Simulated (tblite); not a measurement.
**GFN1-xTB (GBSA ch2cl2, electronic temperature 500 K) run of AgSi2NH6 (SMILES [SiH3][N]([SiH3])[Ag])**

What is the vertical singlet–triplet gap of AgSi2NH6 at GFN1-xTB (GBSA ch2cl2, electronic temperature 500 K)? 

The results are computed with tblite 0.8.0.

7 further runs of the same task are left out: 1 that didn't finish, 6 set aside as unsound or not needed.

### Step 1. The molecule

AgSi2NH6: 10 atoms, total charge 0, spin state singlet. As SMILES, `[SiH3][N]([SiH3])[Ag]`. The shape is that of a PBE0-D4/def2-TZVP optimisation.

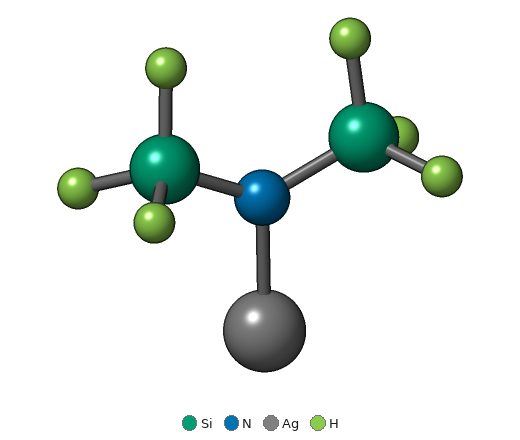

The structure, seen from a chosen angle (silicon teal, nitrogen blue, silver grey, hydrogen green).

### Step 2. The energy at GFN1-xTB (GBSA ch2cl2, electronic temperature 500 K)

File run.py:

```python
import json
import numpy as np
from ase.io.zmatrix import parse_zmatrix
from tblite.ase import TBLite
from ase.units import kJ, mol as mol_
from ase.units import Debye

mol = parse_zmatrix("""
Si
N 1 1.704252
Si 2 1.704295 1 128.7938
Ag 2 2.054712 1 115.25915 3 169.93776
H 1 1.494314 2 111.58436 3 137.08262
H 1 1.495904 5 105.44353 2 -123.87286
H 1 1.492845 5 108.26859 6 -114.72835
H 3 1.494218 2 111.58367 1 -137.08724
H 3 1.492909 8 108.27192 2 -121.39183
H 3 1.495842 9 107.41702 8 113.43078
""")
start = mol.get_positions()

mol.calc = TBLite(
    method="GFN1-xTB",
    mixer_damping=0.2,
    guess="eeq",
    electronic_temperature=500,
    spin_polarization=1.0,
    solvation=("gbsa", "ch2cl2"),
)
print(f"E: {mol.get_potential_energy() / (kJ / mol_):.6f} kJ/mol")
print(f"Dipole: {np.linalg.norm(mol.get_dipole_moment()) / Debye:.4f} D")
for a, q in zip(mol, mol.get_charges()):
    print(f"{a.symbol}{a.index + 1} {q:+.4f}")
json.dump(dict(energy=mol.get_potential_energy(), forces=mol.get_forces().tolist(), dipole=mol.get_dipole_moment().tolist(), charges=mol.get_charges().tolist(),
               symbols=mol.get_chemical_symbols(), start=start.tolist(), final=mol.positions.tolist()), open("results.json", "w"))
```

Command:

```
$ python run.py
```

The log of the run:

```text
------------------------------------------------------------
  cycle        total energy    energy error   density error
------------------------------------------------------------
      1     -13.98706065896  -1.4057490E+01   4.2275915E-01
      2     -14.00390691708  -1.6846258E-02   3.2940422E-01
      3     -14.00311973977   7.8717732E-04   5.7489875E-02
      4     -14.01411836002  -1.0998620E-02   3.5418770E-02
      5     -14.01886444273  -4.7460827E-03   1.5264274E-02
      6     -14.01924351462  -3.7907189E-04   9.5480254E-03
      7     -14.01954930435  -3.0578973E-04   1.1310696E-03
      8     -14.01954620158   3.1027728E-06   1.3905586E-03
      9     -14.01954952349  -3.3219179E-06   9.0607577E-04
     10     -14.01955131995  -1.7964600E-06   3.4759056E-04
     11     -14.01955162814  -3.0818214E-07   1.0417924E-04
     12     -14.01955165398  -2.5845438E-08   3.8916039E-05
     13     -14.01955165842  -4.4382684E-09   1.0889333E-06
------------------------------------------------------------

 total:                                   0.017 sec
E: -36808.327815 kJ/mol
Dipole: 6.5799 D
Si1 +0.2603
N2 -0.4773
Si3 +0.2603
Ag4 +0.5110
H5 -0.0976
H6 -0.0968
H7 -0.0829
H8 -0.0975
H9 -0.0829
H10 -0.0968
```

Wall time 0.91 s (1 thread of Arm Neoverse N1, shared host).

### Step 3. The triplet, same level

File job.py:

```python
import json
import numpy as np
from ase.io.zmatrix import parse_zmatrix
from tblite.ase import TBLite
from ase.units import kJ, mol as mol_
from ase.units import Debye

system = parse_zmatrix("""
Si
N 1 1.704252
Si 2 1.704295 1 128.7938
Ag 2 2.054712 1 115.25915 3 169.93776
H 1 1.494314 2 111.58436 3 137.08262
H 1 1.495904 5 105.44353 2 -123.87286
H 1 1.492845 5 108.26859 6 -114.72835
H 3 1.494218 2 111.58367 1 -137.08724
H 3 1.492909 8 108.27192 2 -121.39183
H 3 1.495842 9 107.41702 8 113.43078
""")
start = system.get_positions()

system.calc = TBLite(
    method="GFN1-xTB",
    multiplicity=3,
    mixer_damping=0.2,
    guess="eeq",
    electronic_temperature=500,
    spin_polarization=1.0,
    solvation=("gbsa", "ch2cl2"),
)
print(f"Energy: {system.get_potential_energy() / (kJ / mol_):.6f} kJ/mol")
print(f"Dipole: {np.linalg.norm(system.get_dipole_moment()) / Debye:.4f} D")
for a, q in zip(system, system.get_charges()):
    print(f"{a.symbol}{a.index + 1} {q:+.4f}")
json.dump(dict(energy=system.get_potential_energy(), forces=system.get_forces().tolist(), dipole=system.get_dipole_moment().tolist(), charges=system.get_charges().tolist(),
               symbols=system.get_chemical_symbols(), start=start.tolist(), final=system.positions.tolist()), open("results.json", "w"))
```

Command:

```
$ python job.py
```

The log of the run:

```text
------------------------------------------------------------
  cycle        total energy    energy error   density error
------------------------------------------------------------
      1     -13.91709117528  -1.3987521E+01   3.6258757E-01
      2     -13.93289452886  -1.5803354E-02   2.8789328E-01
      3     -13.93730015734  -4.4056285E-03   4.9053789E-02
      4     -13.94105285267  -3.7526953E-03   3.0221363E-02
      5     -13.94263706903  -1.5842164E-03   8.8121867E-03
      6     -13.94274269857  -1.0562953E-04   2.9138328E-03
      7     -13.94274218561   5.1295460E-07   1.3904610E-03
      8     -13.94274666996  -4.4843471E-06   7.4736707E-04
      9     -13.94274709855  -4.2859010E-07   5.0817616E-04
     10     -13.94274784338  -7.4483104E-07   1.2362683E-04
     11     -13.94274787525  -3.1871824E-08   5.9391854E-05
     12     -13.94274787779  -2.5396272E-09   3.1819932E-05
     13     -13.94274788043  -2.6378792E-09   2.0600468E-06
------------------------------------------------------------

 total:                                   0.017 sec
Energy: -36606.679523 kJ/mol
Dipole: 1.3152 D
Si1 +0.2746
N2 -0.4186
Si3 +0.2746
Ag4 +0.3735
H5 -0.0907
H6 -0.0912
H7 -0.0701
H8 -0.0907
H9 -0.0702
H10 -0.0912
```

Run time: 0.89 s. Hardware: 1 thread of Arm Neoverse N1, shared host.

### Step 4. Summary of results

Level: GFN1-xTB (GBSA ch2cl2, electronic temperature 500 K).

| quantity | value |
| --- | --- |
| singlet: total energy | -14.01955 Eh |
| singlet: dipole moment | 6.58 D |
| singlet: largest force on an atom | 1.535 eV/Å |
| triplet: total energy | -13.94275 Eh |
| triplet: dipole moment | 1.32 D |
| triplet: largest force on an atom | 1.491 eV/Å |
| vertical energy of the triplet above the singlet | 2.090 eV |

At this shape the triplet lies 2.09 eV (202 kJ/mol) above the singlet. The largest force (singlet) is 1.53 eV/Å: the shape isn't a stationary point for this species at this level. Mulliken charges (singlet) run from -0.48 on N2 to +0.51 on Ag4.
